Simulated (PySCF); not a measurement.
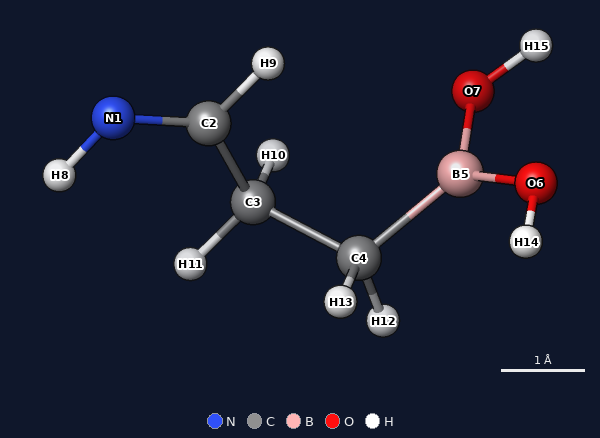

**Figure 1.** The structure (ball-and-stick view, seen on its broad side; atoms are numbered from 1 in the order of the input).

**Run report: C3H8BNO2, spin–spin coupling calculation**

System: C3H8BNO2.
Method: PBE0/6-31G* indirect spin-spin coupling, non-relativistic, gas phase (PySCF 2.14.0).

The geometry comes from this level: GFN2-xTB. It belongs to a series of runs on one base structure; here: PBE0/6-31G*; damp 0.3. Figures and captions count atoms from 1; the log counts them from 0 in places.

## The input
```
{"job": {"kind": "j", "xc": "PBE0", "basis": "6-31G*", "scf": {"damp": 0.3}}, "charge": 0, "multiplicity": 1}
N     -2.720850     0.081334     0.808535
C     -1.610283     0.299603     0.269131
C     -0.884927    -0.527850    -0.745582
C      0.553482    -0.817207    -0.289265
B      1.475139     0.494527    -0.202051
O      2.435719     0.672844     0.745402
O      1.319786     1.460000    -1.128827
H     -3.181693    -0.776502     0.500372
H     -1.091731     1.204343     0.576726
H     -0.842519     0.041425    -1.677227
H     -1.428935    -1.460018    -0.926488
H      1.002488    -1.506716    -1.008815
H      0.520599    -1.346008     0.667322
H      2.531784    -0.013355     1.402725
H      1.917528     2.201571    -1.025180
```

The first line tells a small driver script what to run in PySCF; the rest is the geometry in Å.

Run on 1 CPU thread, shared host.

Command:
```bash
OMP_NUM_THREADS=1 python <driver script> task.json out
```

## Output
```
damping 0.30 in the first 6 cycles
final grid: 121216 points
cycle   1  E = -348.6945400109  dE =  9.298e-01  |g| = 9.032e-01  |ddm| = 3.537e+00
cycle   2  E = -348.7912240871  dE = -9.668e-02  |g| = 5.933e-01  |ddm| = 1.096e+00
cycle   3  E = -348.8206047953  dE = -2.938e-02  |g| = 4.357e-01  |ddm| = 7.032e-01
cycle   4  E = -348.8309219441  dE = -1.032e-02  |g| = 3.613e-01  |ddm| = 5.620e-01
cycle   5  E = -348.8350395505  dE = -4.118e-03  |g| = 3.259e-01  |ddm| = 5.108e-01
cycle   6  E = -348.7792571097  dE =  5.578e-02  |g| = 5.942e-01  |ddm| = 7.239e-01
cycle   7  E = -348.6220596793  dE =  1.572e-01  |g| = 1.029e+00  |ddm| = 1.245e+00
cycle   8  E = -348.8575748279  dE = -2.355e-01  |g| = 4.284e-02  |ddm| = 7.693e-01
cycle   9  E = -348.8577607276  dE = -1.859e-04  |g| = 2.900e-02  |ddm| = 4.756e-02
cycle  10  E = -348.8579232633  dE = -1.625e-04  |g| = 2.889e-03  |ddm| = 2.276e-02
cycle  11  E = -348.8579250738  dE = -1.810e-06  |g| = 9.793e-04  |ddm| = 3.112e-03
cycle  12  E = -348.8579252987  dE = -2.249e-07  |g| = 1.616e-04  |ddm| = 1.097e-03
cycle  13  E = -348.8579253024  dE = -3.710e-09  |g| = 9.111e-05  |ddm| = 1.899e-04
cycle  14  E = -348.8579253039  dE = -1.539e-09  |g| = 1.677e-05  |ddm| = 7.331e-05
cycle  15  E = -348.8579253040  dE = -5.969e-11  |g| = 3.971e-06  |ddm| = 1.793e-05
converged SCF energy = -348.8579253040

Indirect spin-spin couplings (Hz)
  i      j    bonds     total        FC       PSO       DSO        SD
  0 N    1 C    1    -12.507   -18.004     7.243    -0.051    -1.695
  0 N    2 C    2      2.764     2.141     0.636     0.029    -0.042
  0 N    3 C    3     -1.301    -1.296    -0.082     0.025     0.052
  0 N    7 H    1    -50.519   -49.559    -0.733    -0.292     0.065
  0 N    8 H    2    -10.383   -11.750     1.218     0.208    -0.060
  0 N    9 H    3     -2.756    -2.862    -0.026     0.164    -0.032
  0 N   10 H    3     -0.748    -1.117     0.255     0.037     0.077
  1 C    2 C    1     47.161    48.297    -1.378     0.243         -
  1 C    3 C    2     -2.268    -2.196    -0.121     0.049         -
  1 C    4 B    3      0.984     0.956    -0.057     0.092    -0.008
  1 C    7 H    2     -8.875    -5.778    -2.385    -0.711         -
  1 C    8 H    1    169.333   168.917    -0.671     1.088         -
  1 C    9 H    2     -8.208    -8.189    -0.047     0.027         -
  1 C   10 H    2     -4.104    -3.758    -0.268    -0.079         -
  1 C   11 H    3      9.332     9.446     0.236    -0.351         -
  1 C   12 H    3      2.082     1.957    -0.054     0.180         -
  1 C   14 H    5     -0.163    -0.050     0.115    -0.227         -
  2 C    3 C    1     42.416    42.186     0.010     0.219         -
  2 C    4 B    2     -2.794    -2.736    -0.092     0.078    -0.044
  2 C    5 O    3     -0.184    -0.244     0.033     0.028         -
  2 C    6 O    3     -0.462    -0.530     0.087    -0.019         -
  2 C    7 H    3      9.731     9.962    -0.260     0.029         -
  2 C    8 H    2     14.213    14.402    -0.042    -0.146         -
  2 C    9 H    1    146.654   144.986     0.681     0.987         -
  2 C   10 H    1    147.330   145.644     0.726     0.960         -
  2 C   11 H    2     -4.797    -4.898     0.150    -0.049         -
  2 C   12 H    2     -3.623    -3.709     0.134    -0.048         -
  3 C    4 B    1     83.541    83.731    -0.916     0.348     0.378
  3 C    5 O    2     -0.177    -0.734     0.552     0.005         -
  3 C    6 O    2    -11.263   -11.475     0.219    -0.007         -
  3 C    7 H    4     -1.428    -1.379     0.122    -0.170         -
  3 C    8 H    3      1.901     1.819    -0.026     0.109         -
  3 C    9 H    2     -5.833    -5.970     0.181    -0.043         -
  3 C   10 H    2     -3.478    -3.506     0.140    -0.112         -
  3 C   11 H    1    136.409   134.344     1.152     0.913         -
  3 C   12 H    1    137.608   135.545     1.121     0.942         -
  3 C   13 H    3      0.492     0.517    -0.123     0.098         -
  3 C   14 H    3      5.463     5.736     0.344    -0.617         -
  4 B    5 O    1    -18.561   -22.530     4.189    -0.152    -0.068
  4 B    6 O    1    -18.266   -22.101     4.118    -0.154    -0.129
  4 B    8 H    4      0.207    -0.058    -0.360     0.630    -0.004
  4 B    9 H    3      2.649     2.682    -0.265     0.244    -0.012
  4 B   10 H    3      7.715     7.805     0.246    -0.354     0.019
  4 B   11 H    2     -4.685    -4.876    -0.139     0.194     0.136
  4 B   12 H    2     -4.240    -4.156    -0.274     0.129     0.061
  4 B   13 H    2      1.411     2.830    -0.464    -0.922    -0.033
  4 B   14 H    2     -4.398    -2.993    -0.455    -0.882    -0.068
  5 O    9 H    4      0.152     0.050    -0.036     0.138         -
  5 O   10 H    4     -0.152    -0.189    -0.126     0.164         -
  5 O   11 H    3     -0.486    -0.602     0.002     0.115         -
  5 O   12 H    3     -0.019    -0.154     0.142    -0.007         -
  5 O   13 H    1    -84.657   -73.579   -10.606    -0.472         -
  5 O   14 H    3     -0.627    -1.132     0.553    -0.047         -
  6 O    8 H    5     -0.231    -0.181     0.107    -0.157         -
  6 O   10 H    4      0.365     0.270    -0.053     0.147         -
  6 O   11 H    3      0.205     0.141     0.004     0.059         -
  6 O   12 H    3     -3.063    -3.228    -0.051     0.215         -
  6 O   13 H    3     -1.255    -1.771     0.068     0.448         -
  6 O   14 H    1    -79.233   -68.226   -10.507    -0.499         -
  7 H    8 H    3     24.408    26.737     1.785    -4.114         -
  7 H    9 H    4     -3.454    -2.932     0.512    -1.034         -
  7 H   10 H    4     -0.421    -0.871    -1.398     1.849         -
  7 H   11 H    5     -0.540    -0.222     0.502    -0.819         -
  7 H   13 H    7     -0.255    -0.004     0.334    -0.586         -
  7 H   14 H    7     -0.491    -0.004     0.742    -1.228         -
  8 H    9 H    3      1.500     1.756     0.132    -0.388         -
  8 H   10 H    3      7.161     8.346     1.554    -2.739         -
  8 H   11 H    4     -1.022    -0.466     1.004    -1.561         -
  8 H   12 H    4     -0.303    -0.204    -0.031    -0.068         -
  9 H   10 H    2    -16.050   -15.226     1.155    -1.979         -
  9 H   11 H    3      2.868     3.095     0.045    -0.272         -
  9 H   12 H    3     12.292    13.311     1.579    -2.598         -
  9 H   13 H    5     -0.457     0.043     0.797    -1.298         -
  9 H   14 H    5     -0.637    -0.062     1.094    -1.668         -
 10 H   11 H    3      4.269     4.431    -0.174     0.013         -
 10 H   12 H    3      2.475     2.745     0.028    -0.298         -
 10 H   13 H    5     -0.184     0.145     0.554    -0.883         -
 10 H   14 H    5     -0.854    -0.145     1.198    -1.907         -
 11 H   12 H    2    -18.346   -17.647     1.127    -1.826         -
 11 H   13 H    4     -0.630    -0.349     0.166    -0.448         -
 11 H   14 H    4     -1.637    -0.812     1.282    -2.106         -
 12 H   13 H    4      0.244    -0.285    -1.324     1.852         -
 12 H   14 H    4      0.738     1.613     1.302    -2.177         -
 13 H   14 H    4     -1.611    -0.288     1.795    -3.118         -
```

## Summary

```tsv
quantity	value
outcome	converged
total energy	−348.857925 hartree
HOMO	−6.87 eV
LUMO	0.62 eV
dipole moment	2.90 D
wall time	26 s
peak memory	0.67 GiB
```

## Notes

Settings chosen away from the usual ones: PBE0/6-31G*; damp 0.3.

Hardware: one thread of Intel Xeon at 2.7 GHz. The machine was shared with other jobs.
